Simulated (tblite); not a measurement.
## SiPH₅O: geometry relaxation

- system: SiPH₅O, SMILES O[SiH2]P
- method: GFN2-xTB, R-SCC (tblite 0.8.0)

The geometry comes from this level: GFN2-xTB.

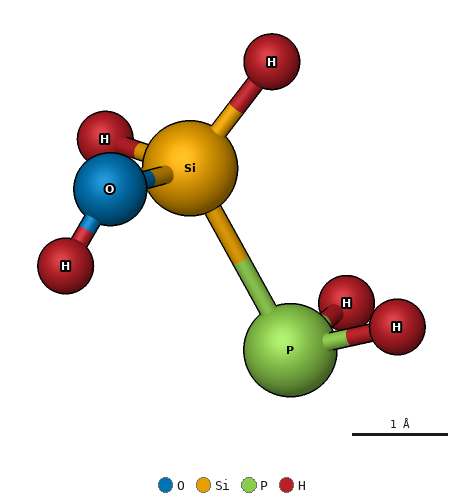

*The starting structure (ball-and-stick view, seen at a tilt).*

### The input (run.py)
```python
import json
import numpy as np
from tblite.interface import Calculator
from tblite.interface import symbols_to_numbers
from scipy.optimize import minimize

symbols = list(map(str, np.loadtxt("geom.xyz", skiprows=2, usecols=0, dtype=str, ndmin=1)))
numbers = np.array(symbols_to_numbers(symbols))
positions = np.loadtxt("geom.xyz", skiprows=2, usecols=(1, 2, 3), ndmin=2) / 0.5291772

xtb = Calculator("GFN2-xTB", numbers, positions, charge=0, uhf=0)
xtb.set("verbosity", 0)
xtb.set("accuracy", 0.01)
last, frames, energies, grads = [None], [], [], []

def fun(x):
    xtb.update(x.reshape(-1, 3))
    last[0] = xtb.singlepoint(last[0])
    return float(last[0].get('energy')), last[0].get('gradient').ravel()

def show(x):
    e, g = fun(x)
    frames.append(x.reshape(-1, 3).tolist())
    energies.append(e)
    grads.append(g.reshape(-1, 3).tolist())
    print(f"{len(energies) - 1:4d} {e:16.9f} {np.abs(g).max():12.3e} {np.linalg.norm(g):12.3e}")

print("step      energy/Eh       max grad     grad norm")
show(positions.ravel())
opt = minimize(fun, positions.ravel(), jac=True, method="BFGS", callback=show, options={"gtol": 3e-05, "maxiter": 500})
print("converged:", opt.success, "-", opt.message)
fun(opt.x)
wfn = last[0]
final = opt.x.reshape(-1, 3)
print("final geometry (angstrom)")
for s, p in zip(symbols, final * 0.529177210903):
    print(f"{s:<2} {p[0]:12.6f} {p[1]:12.6f} {p[2]:12.6f}")
print(f"Total energy: {wfn.get('energy'):.8f} Eh")
eps = np.atleast_2d(wfn.get("orbital-energies")) * 27.211386
occ = np.atleast_2d(wfn.get("orbital-occupations"))
filled = occ.sum(axis=0) if eps.shape[0] == 1 else occ[0]
homo = np.nonzero(filled > 0.5)[0].max()
print("  MO   occupation   energy/eV")
for i in range(max(0, homo - 4), min(eps.shape[1], homo + 5)):
    print(f"{i + 1:4d} {filled[i]:10.4f} {eps[0, i]:12.4f}")
mu = wfn.get("dipole") * 2.541746
print(f"dipole: {np.linalg.norm(mu):.4f} D, components " + " ".join(f"{c:.4f}" for c in mu))
q = wfn.get("charges")
print("Charges:", " ".join(f"{s}{i + 1}={c:+.4f}" for i, (s, c) in enumerate(zip(symbols, q))))
out = {k: np.asarray(wfn.get(k)).tolist() for k in ("energy", "gradient", "charges", "dipole", "orbital-energies", "orbital-occupations")}
out.update(symbols=symbols, positions=(positions * 0.529177210903).tolist(), final=final.tolist(), frames=frames, step_energies=energies, grads=grads, success=bool(opt.success))
json.dump(out, open("results.json", "w"))
```

### File geom.xyz
```
8

O     -1.682110     0.582490    -0.414440
Si    -0.145180     0.669230     0.101880
P      0.882930    -1.277370    -0.351210
H     -1.925040     0.154920    -1.231570
H      0.594740     1.713040    -0.613560
H     -0.320090     0.977200     1.514930
H      2.098530    -0.900930     0.183760
H      0.496220    -1.918590     0.810210
```

Run as:
```bash
python run.py
```

### The program's output
```
step      energy/Eh       max grad     grad norm
   0    -10.904887542    4.019e-04    7.777e-04
   1    -10.904887904    1.341e-04    3.054e-04
   2    -10.904888005    1.110e-04    2.068e-04
   3    -10.904888068    7.734e-05    1.442e-04
   4    -10.904888094    5.974e-05    1.338e-04
   5    -10.904888132    6.124e-05    1.239e-04
   6    -10.904888158    4.367e-05    1.070e-04
   7    -10.904888173    4.071e-05    9.059e-05
   8    -10.904888188    3.852e-05    8.437e-05
   9    -10.904888200    2.898e-05    7.651e-05
converged: True - Optimization terminated successfully.
final geometry (angstrom)
O     -1.681546     0.582694    -0.413806
Si    -0.144806     0.669075     0.101392
P      0.883021    -1.277476    -0.351067
H     -1.924542     0.154721    -1.231076
H      0.594440     1.713175    -0.613429
H     -0.320624     0.976967     1.514287
H      2.098189    -0.900814     0.183671
H      0.495869    -1.918352     0.810029
Total energy: -10.90488820 Eh
  MO   occupation   energy/eV
   6     2.0000     -13.3357
   7     2.0000     -12.5793
   8     2.0000     -11.9416
   9     2.0000     -11.5895
  10     2.0000     -10.2813
  11     0.0000      -5.5575
  12     0.0000      -5.3669
  13     0.0000      -4.8595
  14     0.0000      -3.9261
dipole: 0.5111 D, components -0.1772 0.4794 0.0024
Charges: O1=-0.4678 Si2=+0.5120 P3=-0.2840 H4=+0.3107 H5=-0.0753 H6=-0.0518 H7=+0.0213 H8=+0.0351
```

### Trajectory as extended XYZ (Å, eV, eV/Å), 10 frames, from step=0 to step=9
```
8
Properties=species:S:1:pos:R:3:forces:R:3 step=0 energy=-296.73711
O    -1.6821    0.5825   -0.4144    0.0183   0.0091   0.0207
Si   -0.1452    0.6692    0.1019   -0.0071   0.0008  -0.0134
P     0.8829   -1.2774   -0.3512    0.0052   0.0004   0.0114
H    -1.9250    0.1549   -1.2316   -0.0010  -0.0072  -0.0107
H     0.5947    1.7130   -0.6136   -0.0049  -0.0040   0.0042
H    -0.3201    0.9772    1.5149   -0.0027  -0.0006  -0.0014
H     2.0985   -0.9009    0.1838   -0.0078  -0.0015  -0.0042
H     0.4962   -1.9186    0.8102    0.0001   0.0030  -0.0064
8
Properties=species:S:1:pos:R:3:forces:R:3 step=1 energy=-296.73712
O    -1.6819    0.5826   -0.4142    0.0038  -0.0003   0.0007
Si   -0.1452    0.6692    0.1017    0.0017   0.0006  -0.0062
P     0.8830   -1.2774   -0.3511    0.0026   0.0007   0.0069
H    -1.9250    0.1548   -1.2317    0.0032   0.0011   0.0051
H     0.5947    1.7130   -0.6135   -0.0037  -0.0027   0.0031
H    -0.3201    0.9772    1.5149   -0.0022  -0.0009  -0.0031
H     2.0985   -0.9010    0.1837   -0.0050  -0.0006  -0.0026
H     0.4962   -1.9186    0.8101   -0.0004   0.0021  -0.0040
8
Properties=species:S:1:pos:R:3:forces:R:3 step=2 energy=-296.73712
O    -1.6818    0.5826   -0.4142    0.0006  -0.0011  -0.0015
Si   -0.1452    0.6693    0.1016    0.0034  -0.0003  -0.0020
P     0.8830   -1.2774   -0.3510    0.0004   0.0008   0.0026
H    -1.9250    0.1548   -1.2316    0.0031   0.0015   0.0057
H     0.5946    1.7130   -0.6135   -0.0024  -0.0011   0.0017
H    -0.3201    0.9772    1.5149   -0.0019  -0.0011  -0.0040
H     2.0984   -0.9010    0.1837   -0.0023   0.0002  -0.0010
H     0.4962   -1.9185    0.8101   -0.0009   0.0011  -0.0016
8
Properties=species:S:1:pos:R:3:forces:R:3 step=3 energy=-296.73712
O    -1.6818    0.5826   -0.4142   -0.0002   0.0000   0.0001
Si   -0.1452    0.6693    0.1015    0.0030  -0.0014   0.0011
P     0.8831   -1.2773   -0.3509   -0.0014   0.0004  -0.0017
H    -1.9249    0.1549   -1.2315    0.0020   0.0001   0.0029
H     0.5946    1.7129   -0.6134   -0.0008   0.0008   0.0001
H    -0.3202    0.9771    1.5148   -0.0016  -0.0011  -0.0040
H     2.0983   -0.9010    0.1836    0.0004   0.0009   0.0006
H     0.4962   -1.9185    0.8100   -0.0014   0.0002   0.0008
8
Properties=species:S:1:pos:R:3:forces:R:3 step=4 energy=-296.73712
O    -1.6817    0.5826   -0.4141    0.0002   0.0006   0.0014
Si   -0.1451    0.6692    0.1015    0.0020  -0.0015   0.0014
P     0.8831   -1.2773   -0.3508   -0.0015  -0.0001  -0.0028
H    -1.9249    0.1549   -1.2315    0.0014  -0.0007   0.0013
H     0.5945    1.7129   -0.6134   -0.0001   0.0016  -0.0005
H    -0.3202    0.9771    1.5147   -0.0015  -0.0009  -0.0031
H     2.0983   -0.9010    0.1836    0.0010   0.0010   0.0009
H     0.4962   -1.9185    0.8100   -0.0014   0.0000   0.0013
8
Properties=species:S:1:pos:R:3:forces:R:3 step=5 energy=-296.73712
O    -1.6817    0.5826   -0.4141    0.0006   0.0011   0.0025
Si   -0.1450    0.6692    0.1015    0.0004  -0.0011   0.0007
P     0.8830   -1.2773   -0.3508   -0.0008  -0.0011  -0.0032
H    -1.9248    0.1548   -1.2313    0.0006  -0.0014  -0.0003
H     0.5945    1.7129   -0.6134    0.0008   0.0022  -0.0011
H    -0.3203    0.9771    1.5145   -0.0013  -0.0005  -0.0009
H     2.0982   -0.9009    0.1836    0.0011   0.0009   0.0010
H     0.4961   -1.9184    0.8100   -0.0014   0.0000   0.0014
8
Properties=species:S:1:pos:R:3:forces:R:3 step=6 energy=-296.73712
O    -1.6816    0.5827   -0.4140    0.0006   0.0007   0.0021
Si   -0.1449    0.6691    0.1015   -0.0005  -0.0003  -0.0005
P     0.8830   -1.2773   -0.3509    0.0004  -0.0019  -0.0022
H    -1.9247    0.1548   -1.2312    0.0003  -0.0014  -0.0006
H     0.5944    1.7130   -0.6133    0.0011   0.0022  -0.0013
H    -0.3204    0.9770    1.5144   -0.0011  -0.0001   0.0012
H     2.0982   -0.9009    0.1836    0.0004   0.0005   0.0005
H     0.4960   -1.9184    0.8100   -0.0012   0.0003   0.0006
8
Properties=species:S:1:pos:R:3:forces:R:3 step=7 energy=-296.73712
O    -1.6816    0.5827   -0.4139    0.0002   0.0001   0.0010
Si   -0.1449    0.6691    0.1014   -0.0004   0.0005  -0.0011
P     0.8830   -1.2773   -0.3509    0.0012  -0.0021  -0.0009
H    -1.9246    0.1548   -1.2312    0.0003  -0.0010   0.0001
H     0.5944    1.7130   -0.6134    0.0010   0.0018  -0.0010
H    -0.3205    0.9770    1.5143   -0.0009   0.0001   0.0020
H     2.0982   -0.9009    0.1837   -0.0003   0.0001   0.0001
H     0.4960   -1.9184    0.8100   -0.0009   0.0006  -0.0002
8
Properties=species:S:1:pos:R:3:forces:R:3 step=8 energy=-296.73712
O    -1.6816    0.5827   -0.4139   -0.0004  -0.0006  -0.0003
Si   -0.1448    0.6691    0.1014    0.0001   0.0012  -0.0012
P     0.8830   -1.2774   -0.3510    0.0015  -0.0017   0.0005
H    -1.9246    0.1548   -1.2311    0.0002  -0.0005   0.0008
H     0.5944    1.7131   -0.6134    0.0006   0.0010  -0.0006
H    -0.3206    0.9770    1.5143   -0.0006   0.0000   0.0020
H     2.0982   -0.9008    0.1837   -0.0009  -0.0003  -0.0003
H     0.4959   -1.9184    0.8100   -0.0007   0.0008  -0.0009
8
Properties=species:S:1:pos:R:3:forces:R:3 step=9 energy=-296.73712
O    -1.6816    0.5827   -0.4138   -0.0006  -0.0009  -0.0010
Si   -0.1448    0.6691    0.1014    0.0006   0.0015  -0.0007
P     0.8830   -1.2775   -0.3511    0.0012  -0.0007   0.0011
H    -1.9245    0.1547   -1.2311    0.0001  -0.0003   0.0011
H     0.5944    1.7132   -0.6134    0.0003   0.0003  -0.0001
H    -0.3206    0.9770    1.5143   -0.0002  -0.0001   0.0012
H     2.0982   -0.9008    0.1837   -0.0010  -0.0006  -0.0004
H     0.4959   -1.9183    0.8100   -0.0005   0.0009  -0.0012
```

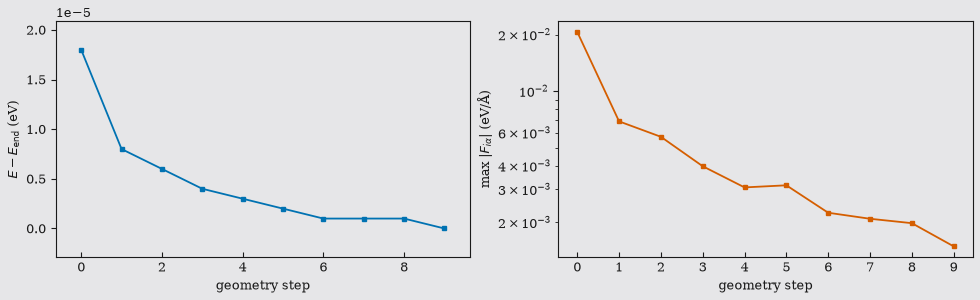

*Progress of the relaxation, step by step (steps are counted from 0).*

After 9 geometry steps the energy has fallen by next to nothing (0.0 eV). The largest force component goes from 0.021 to 0.0015 eV/Å. The atoms keep their places after the best rigid fit (all moves are under 0.005 Å).

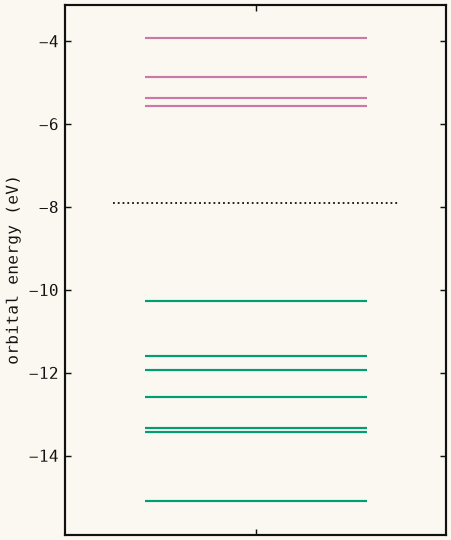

*Orbital energies near the frontier; the dotted line parts filled from empty levels, and levels within 0.02 eV of each other stand side by side.*

Highest filled −10.28 eV, lowest empty −5.56 eV, 4.72 eV apart.

### Summary

| quantity | value |
| --- | --- |
| outcome | converged |
| total energy | −10.904888 hartree |
| basis functions | 27 |
| largest force | 0.002 eV/Å |
| HOMO | −10.28 eV |
| LUMO | −5.56 eV |
| dipole moment | 0.51 D |
| hardware | 1 thread of Intel Xeon @ 2.70GHz, 189 GiB of memory available, shared host |
| wall time | 1.1 s |
| peak memory | 0.081 GiB |
